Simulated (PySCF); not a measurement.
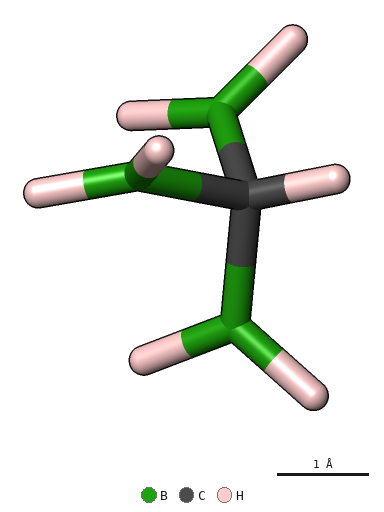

CH7B3, before the relaxation. Style: stick. Shown from a free direction.

The start comes from GFN2-xTB. Its atoms were then displaced at random by about 0.01 Å.

All numbers below come from PBE0-D3(BJ)/def2-SVP geometry optimisation, gas phase in PySCF 2.14.0, density-fitted response routines.

```xyz
11

B    -0.6574   -1.2600   -0.2777
C     0.1338    0.0733   -0.5042
B     1.3377   -0.0299    0.4597
B    -0.7198    1.2238    0.0716
H    -1.0698   -1.5581    0.7621
H    -0.9064   -1.9099   -1.2106
H     0.4368    0.2350   -1.5399
H     1.2373   -0.1961    1.6100
H     2.4349    0.0775    0.0435
H    -1.1473    1.2034    1.1852
H    -1.0417    2.1152   -0.6153
```

What does the optimiser find from here?

Answer. H8 moves most after the best rigid fit: 0.18 Å. Largest moves by element: H 0.18 Å, C 0.13 Å, B 0.09 Å. Among the contacts that change: B1–H5 1.158 → 1.206 Å, B3–H8 1.167 → 1.205 Å, B3–H9 1.178 → 1.209 Å, B1–C2 1.567 → 1.547 Å. Bond angles that change, for instance: B1–C2–B4 107.5° → 99.1°, B3–C2–H7 112.7° → 118.6°, B1–C2–B3 104.3° → 98.9°. After 6 geometry steps the energy has fallen by 20.5 kJ/mol.

Step by step:

| step | E − E(0), kJ/mol |
| --- | --- |
| 0 | 0.00 |
| 1 | -18.05 |
| 2 | -19.77 |
| 3 | -20.23 |
| 4 | -20.40 |
| 5 | -20.48 |
| 6 | -20.51 |

The structure at the end:

```xyz
11

B    -0.6409   -1.1715   -0.2686
C     0.1746    0.0951   -0.6223
B     1.2882   -0.0324    0.4452
B    -0.7085    1.1580    0.0736
H    -1.0336   -1.4125    0.8456
H    -0.8871   -1.9491   -1.1617
H     0.4640    0.2566   -1.6629
H     1.0623   -0.2490    1.6092
H     2.4340    0.0946    0.0800
H    -1.0443    1.0773    1.2286
H    -1.0707    2.1071   -0.5824
```

After the run, drawn alike:

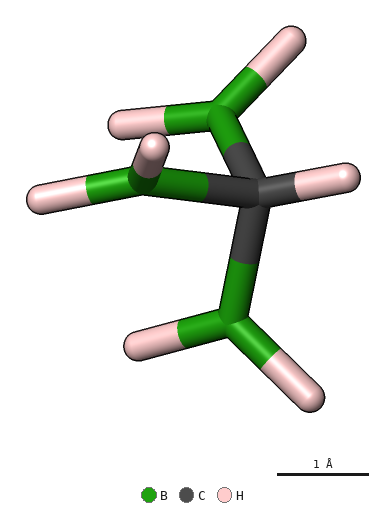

Timing: the PBE0-D3(BJ)/def2-SVP geometry optimisation behind this (11 atoms in its input) needed 15 s (wall time) on one thread of Arm Neoverse V2, with a peak memory of 0.39 GiB. The host was shared with other jobs.
